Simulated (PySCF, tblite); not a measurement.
# C7H7NO2: geometry, infrared bands, NMR shifts and electronic excitations

Aim: predict the infrared bands, NMR shifts and electronic excitations of C7H7NO2 (`CC(=O)Oc1ccccn1`).

Programs: tblite 0.8.0 and PySCF 2.14.0, with density-fitted response routines of our own. Each step states its level of theory. These are calculated values for one molecule in the gas phase, unless marked as measured. Atoms are numbered from 0 throughout.

### 1 Starting geometry

17 atoms, charge 0, multiplicity 1; geometry from: GFN2-xTB.

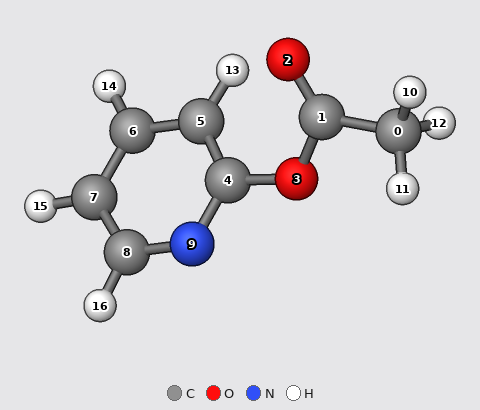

The starting geometry (carbon grey, oxygen red, nitrogen blue, hydrogen white), atoms numbered.

### 2 Vibrational analysis with GFN2-xTB

What the job is given:

```
{"job": {"kind": "ir", "xc": "GFN2-xTB", "basis": "xTB"}, "charge": 0, "multiplicity": 1}
C      3.349816    -0.486668    -0.117226
C      1.998934    -0.040350     0.368429
O      1.794636     0.635425     1.337663
O      1.039210    -0.513318    -0.452686
C     -0.294232    -0.226150    -0.251568
C     -0.747561     1.033082     0.129983
C     -2.114879     1.206261     0.258223
C     -2.962834     0.140939    -0.004843
C     -2.396435    -1.063268    -0.389659
N     -1.093369    -1.245088    -0.507855
H      4.060071    -0.459801     0.703453
H      3.282746    -1.483735    -0.541339
H      3.682021     0.198166    -0.895631
H     -0.057602     1.837182     0.324455
H     -2.511002     2.165492     0.557027
H     -4.032500     0.243416     0.085238
H     -3.004016    -1.929556    -0.613574
```

Output:

```text
mode    cm-1     km/mol
  1      32.3      2.27
  2      39.0      1.94
  3      77.6      5.16
  4     129.8      5.68
  5     231.8      1.70
  6     322.2      1.37
  7     371.7      1.26
  8     378.4      3.03
  9     479.9      0.65
 10     523.5     11.83
 11     571.1     10.36
 12     592.5      3.80
 13     661.1     11.09
 14     705.7      2.13
 15     770.6     28.47
 16     831.2     26.25
 17     882.3      0.12
 18     915.4      0.02
 19     932.9      0.31
 20     951.8     26.89
 21     995.3     44.35
 22    1005.7     23.63
 23    1014.7     63.19
 24    1093.0      8.13
 25    1124.7      2.07
 26    1162.9    184.94
 27    1169.7    509.20
 28    1221.2    133.99
 29    1247.7      5.99
 30    1292.3     19.32
 31    1365.0     55.74
 32    1407.5     70.35
 33    1431.9     15.10
 34    1438.0     14.66
 35    1441.5     11.29
 36    1573.2     19.11
 37    1580.8     88.94
 38    1788.6    426.33
 39    3022.6      2.48
 40    3057.3      0.97
 41    3065.9     19.67
 42    3070.0      6.84
 43    3083.2     17.27
 44    3104.0     31.49
 45    3120.8      5.27
```

Which atoms move in the most intense modes:

| cm⁻¹ | km/mol | atoms |
| --- | --- | --- |
| 1015 | 63.2 | C5 25 %, N9 23 % |
| 1163 | 184.9 | H14 30 %, H15 25 %, H13 17 %, C1 12 % |
| 1170 | 509.2 | C1 46 %, O3 12 % |
| 1221 | 134.0 | C4 45 %, H14 20 %, O3 12 % |
| 1365 | 55.7 | H12 28 %, H11 27 %, H10 24 %, C0 21 % |
| 1408 | 70.3 | N9 15 %, C7 15 %, H14 14 %, C4 13 % |
| 1581 | 88.9 | C8 29 %, C5 24 %, C7 15 %, C4 14 % |
| 1789 | 426.3 | C1 63 %, O2 36 % |

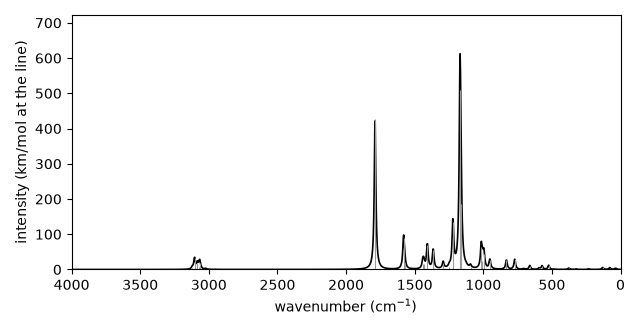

The infrared spectrum from these modes, unscaled. Lines are broadened to a width of 14 cm⁻¹ (Lorentzian).

### 3 Relaxing the molecule at PBE0-D3(BJ)/def2-SVP

Settings changed since step 2:

```diff
@@ -1,2 +1,2 @@
-{"job": {"kind": "ir", "xc": "GFN2-xTB", "basis": "xTB"}, "charge": 0, "multiplicity": 1}
+{"job": {"xc": "PBE0", "basis": "def2-SVP", "d3": "d3bj", "grid": 1, "kind": "geom"}, "charge": 0, "multiplicity": 1}
 C      3.349816    -0.486668    -0.117226
```

Output:

```text
step   0  E = -475.29659795  max force = 0.013715
step   1  E = -475.29782241  max force = 0.003913
step   2  E = -475.29789454  max force = 0.001381
step   3  E = -475.29791253  max force = 0.002776
step   4  E = -475.29794989  max force = 0.002003
step   5  E = -475.29798841  max force = 0.001195
step   6  E = -475.29800444  max force = 0.000791
step   7  E = -475.29800654  max force = 0.001356
step   8  E = -475.29802413  max force = 0.000267
step   9  E = -475.29802841  max force = 0.000342
optimisation converged
```

Run time: 2 min. Hardware: 1 thread, shared host.

Along the way:

| step | energy from step 0 (eV) | largest force component (eV/Å) |
| --- | --- | --- |
| 0 | 0.0000 | 0.7053 |
| 1 | -0.0333 | 0.2012 |
| 2 | -0.0353 | 0.0710 |
| 3 | -0.0358 | 0.1427 |
| 4 | -0.0368 | 0.1030 |
| 5 | -0.0378 | 0.0614 |
| 6 | -0.0383 | 0.0407 |
| 7 | -0.0383 | 0.0697 |
| 8 | -0.0388 | 0.0137 |
| 9 | -0.0389 | 0.0176 |

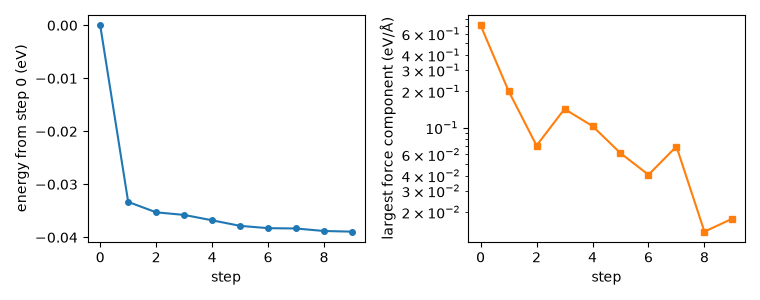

Energy and largest force along the relaxation.

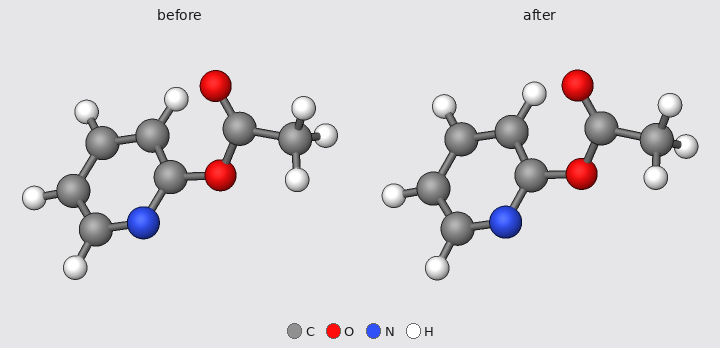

The geometry before (left) and after (right).

Distances of close pairs at the start and the end, largest changes first:

| bond | before (Å) | after (Å) | change (Å) |
| --- | --- | --- | --- |
| C8–H16 | 1.082 | 1.096 | +0.014 |
| C7–H15 | 1.078 | 1.091 | +0.013 |
| C0–H11 | 1.086 | 1.099 | +0.013 |
| C6–H14 | 1.080 | 1.093 | +0.013 |
| C0–H12 | 1.089 | 1.101 | +0.012 |
| C5–H13 | 1.077 | 1.088 | +0.011 |
| C0–H10 | 1.086 | 1.095 | +0.010 |
| C8–N9 | 1.321 | 1.330 | +0.009 |

The end geometry stands in the next job.

| at the end point | value |
| --- | --- |
| point group (found at 0.08 Å tolerance) | C1 |
| rotational constants (GHz, main isotopes) | 3.787, 0.843, 0.718 |
| dipole moment (D) | 1.29 |

### 4 Nuclear shieldings: PBE0/pcSseg-1

What the job is given:

```
{"job": {"kind": "nmr", "xc": "PBE0", "basis": "pcSseg-1"}, "charge": 0, "multiplicity": 1}
C      3.113079    -0.635261    -0.259772
C      1.785192    -0.178660     0.259988
O      1.603740     0.466357     1.252623
O      0.796466    -0.600336    -0.568996
C     -0.531052    -0.325571    -0.341049
C     -0.972601     0.914235     0.132505
C     -2.345150     1.088973     0.263498
C     -3.206896     0.047060    -0.076437
C     -2.642223    -1.138098    -0.539554
N     -1.330558    -1.319192    -0.668420
H      3.890003    -0.419173     0.481553
H      3.082322    -1.708329    -0.493014
H      3.337173    -0.104277    -1.197438
H     -0.267101     1.697478     0.401869
H     -2.737906     2.040050     0.630947
H     -4.289662     0.149403     0.015108
H     -3.277995    -1.985393    -0.819934
```

Level: GIAO PBE0/pcSseg-1 NMR shielding, non-relativistic, gas phase.

Output:

```text
coarse grid: 15176 points
cycle   1  E = -475.3312615470  dE =  1.936e+00  |g| = 9.261e-01  |ddm| = 3.933e+00
cycle   2  E = -474.9873042748  dE =  3.440e-01  |g| = 1.649e+00  |ddm| = 1.712e+00
cycle   3  E = -475.4811308936  dE = -4.938e-01  |g| = 2.938e-01  |ddm| = 1.233e+00
cycle   4  E = -475.4967066561  dE = -1.558e-02  |g| = 8.459e-02  |ddm| = 2.585e-01
cycle   5  E = -475.4977642123  dE = -1.058e-03  |g| = 2.736e-02  |ddm| = 5.864e-02
cycle   6  E = -475.4979185070  dE = -1.543e-04  |g| = 7.895e-03  |ddm| = 2.410e-02
cycle   7  E = -475.4979326303  dE = -1.412e-05  |g| = 3.224e-03  |ddm| = 1.030e-02
cycle   8  E = -475.4979350760  dE = -2.446e-06  |g| = 7.117e-04  |ddm| = 3.091e-03
final grid: 149472 points
cycle   9  E = -475.5758626916  dE = -2.449e-05  |g| = 1.371e-02  |ddm| = 3.625e-02
cycle  10  E = -475.5758164036  dE =  4.629e-05  |g| = 2.117e-02  |ddm| = 2.258e-02
cycle  11  E = -475.5758976689  dE = -8.127e-05  |g| = 2.022e-03  |ddm| = 1.361e-02
cycle  12  E = -475.5758984396  dE = -7.707e-07  |g| = 5.484e-04  |ddm| = 1.649e-03
cycle  13  E = -475.5758984919  dE = -5.228e-08  |g| = 1.732e-04  |ddm| = 5.174e-04
cycle  14  E = -475.5758984977  dE = -5.874e-09  |g| = 4.507e-05  |ddm| = 1.577e-04
cycle  15  E = -475.5758984981  dE = -3.662e-10  |g| = 2.175e-05  |ddm| = 4.978e-05
converged SCF energy = -475.5758984981

GIAO shielding tensors (ppm)
atom      isotropic    diamagn.    paramagn.     s11        s22        s33       span
  0 C      161.429     249.042     -87.613    138.913    154.065    191.310     52.398
  1 C       12.359     250.015    -237.656    -99.835     67.346     69.566    169.401
  2 O     -114.287     405.122    -519.409   -408.880   -225.173    291.192    700.072
  3 O       63.242     406.156    -342.914    -82.205     94.477    177.452    259.657
  4 C       22.654     249.173    -226.519    -78.068     47.303     98.726    176.794
  5 C       62.738     258.549    -195.811    -26.793     42.611    172.397    199.189
  6 C       41.033     253.011    -211.977    -71.797     18.163    176.734    248.530
  7 C       58.445     258.955    -200.511    -52.185     51.677    175.843    228.028
  8 C       30.312     249.719    -219.407    -76.130     24.124    142.944    219.074
  9 N      -64.701     332.603    -397.304   -335.784   -120.865    262.547    598.331
 10 H       29.376      26.492       2.885     25.320     27.856     34.952      9.633
 11 H       28.794      27.935       0.859     24.579     28.241     33.562      8.982
 12 H       28.830      27.817       1.013     25.867     27.397     33.227      7.360
 13 H       23.717      34.453     -10.736     19.043     22.717     29.391     10.348
 14 H       23.488      30.119      -6.631     20.366     23.522     26.577      6.211
 15 H       24.168      28.851      -4.684     21.670     24.132     26.701      5.031
 16 H       22.734      28.317      -5.583     18.479     23.606     26.117      7.638
```

Run time: 30 s. Hardware: 1 thread, shared host.

The references, computed at this level on geometries of the same kind, shield at (ppm): 1H TMS 31.27, 13C TMS 184.4, 15N NH3 265.7, 17O H2O 334.6. Their shielding less the atom's gives the shift. The references are single molecules in the gas phase, so shifts against H2O, NH3, PH3, H3PO4 or CFCl3 are not on the usual liquid scales and can be off by tens of ppm. Atoms listed in one row are averaged.

| atoms | environment | σ (ppm) | δ (ppm) | δ scaled to CDCl3 |
| --- | --- | --- | --- | --- |
| C1 | ester carbonyl carbon | 12.4 | 172.0 | 166.6 |
| C4 | aromatic carbon bearing oxygen | 22.7 | 161.8 | 156.6 |
| C8 | aromatic CH next to a ring nitrogen | 30.3 | 154.1 | 149.1 |
| C6 | aromatic CH | 41.0 | 143.4 | 138.7 |
| C7 | aromatic CH | 58.4 | 126.0 | 121.8 |
| C5 | aromatic CH | 62.7 | 121.7 | 117.6 |
| C0 | methyl carbon α to a carbonyl | 161.4 | 23.0 | 21.8 |
| H16 | hydrogen on an aromatic CH next to a ring nitrogen | 22.73 | 8.53 | 8.30 |
| H14 | hydrogen on an aromatic CH | 23.49 | 7.78 | 7.59 |
| H13 | hydrogen on an aromatic CH | 23.72 | 7.55 | 7.37 |
| H15 | hydrogen on an aromatic CH | 24.17 | 7.10 | 6.94 |
| H10, H11, H12 | hydrogen on a methyl carbon α to a carbonyl | 29.00 | 2.27 | 2.36 |
| O2 | ester carbonyl oxygen | -114.3 | 448.8 | – |
| O3 | ester alkoxy oxygen | 63.2 | 271.3 | – |
| N9 | pyridine-type ring nitrogen | -64.7 | 330.4 | – |

The scaled column applies a straight-line fit of computed shieldings to shifts measured in CDCl3 (root-mean-square error 0.21 ppm for H, 2.0 ppm for C).

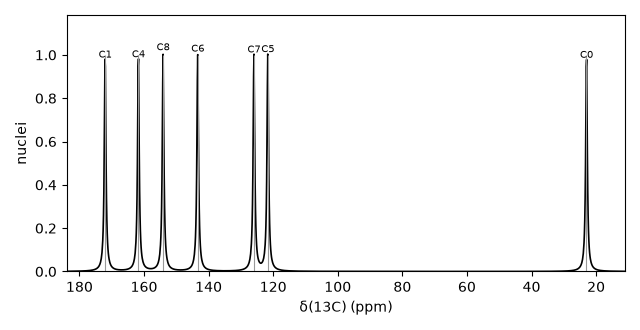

13C lines at the computed shifts, without couplings. Lines are broadened to a width of 0.60 ppm (Lorentzian).

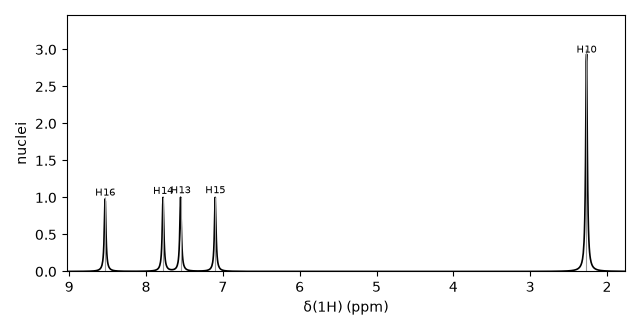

1H lines at the computed shifts, without couplings. Lines are broadened to a width of 0.03 ppm (Lorentzian).

Charges from the same density, by scheme (e):

| atoms | Mulliken | IAO | Hirshfeld | ESP fit |
| --- | --- | --- | --- | --- |
| C0 | -0.25 | -0.47 | -0.12 | -0.63 |
| C1 | 0.38 | 0.53 | 0.23 | 0.84 |
| O2 | -0.39 | -0.44 | -0.24 | -0.54 |
| O3 | -0.45 | -0.32 | -0.09 | -0.58 |
| C4 | 0.46 | 0.31 | 0.13 | 1.06 |
| C5 | -0.17 | -0.20 | -0.06 | -0.75 |
| C6 | -0.02 | -0.11 | -0.03 | 0.29 |
| C7 | -0.19 | -0.19 | -0.06 | -0.60 |
| C8 | 0.14 | -0.01 | 0.02 | 0.42 |
| N9 | -0.42 | -0.28 | -0.17 | -0.73 |

ESP fit charges:

C0 -0.63; C1 0.84; O2 -0.54; O3 -0.58; C4 1.06; C5 -0.75; C6 0.29; C7 -0.60; C8 0.42; N9 -0.73; H10 0.17; H11 0.20; H12 0.19; H13 0.27; H14 0.10; H15 0.22; H16 0.07

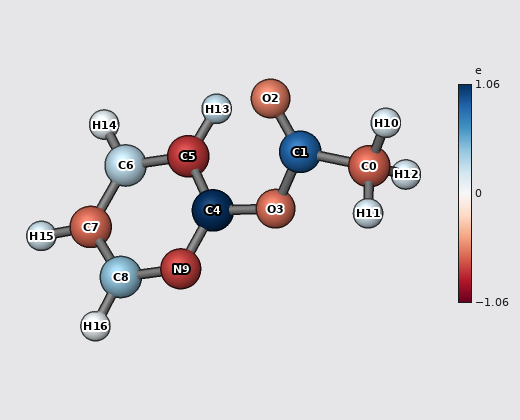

ESP fit charges, as colours on the atoms.

Mayer bond orders: C0–C1 1.01, C1–O2 2.00, C1–O3 1.02, O3–C4 0.91, C4–C5 1.38, C5–C6 1.44, C6–C7 1.41, C7–C8 1.41, C8–N9 1.47, N9–C4 1.50.

Ring of atoms C4, C5, C6, C7, C8, N9: NICS(0) -8.6, NICS(1) -11.1, NICS(1)zz -27.6 ppm (means of both faces).

(Part 1 of 2 ends here.)
